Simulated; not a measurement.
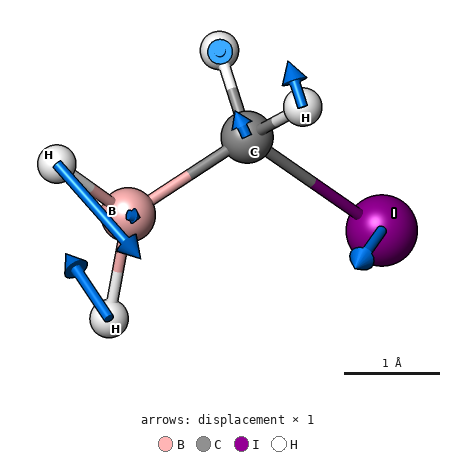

This is a relaxation of CH$_{4}$BI. The starting structure is drawn; blue arrows show the displacements, at their true length. The two geometries are superimposed by the best rigid fit.

The picture is a ball-and-stick view, seen at a tilt.

Method: RKS PBE0-D4/def2-TZVP. Set-up: force threshold 0.005 eV/Å; at most 200 steps.

**Which element moves most?**

Hydrogen: up to 1.38 Å, against 0.89 Å for iodine.

**What happened in the run?**

After 23 accepted moves (24 points after the start) the energy has fallen by 0.373 eV. Largest force component: 0.83 eV/Å at the start, 0.005 eV/Å at the end. The line search rejected the trial step at point 12 of the run, counted from 0. The largest move after the best rigid fit is that of an H atom, 1.38 Å. Largest moves by element: H 1.38 Å, I 0.89 Å, C 0.32 Å, B 0.15 Å. Among the contacts that change: B–I 3.201 → 2.503 Å, B–H 1.166 → 1.194 Å, B–C 1.559 → 1.549 Å, C–I 2.173 → 2.183 Å. Bond angles that change, for instance: B–C–I 117.2° → 82.4°, B–C–H 111.2° → 120.9°, H–C–H 106.1° → 113.1°.

Time and hardware: the PBE0-D4/def2-TZVP relaxation behind this (7 atoms in its input) took 66 s on 2 threads of Arm Neoverse V1. Launch command: `dft run in.yaml --threads 2 --pin off --events-out ev --progress --plain --max-ram 4352MiB`. The host was shared with other jobs. The program was a development build.
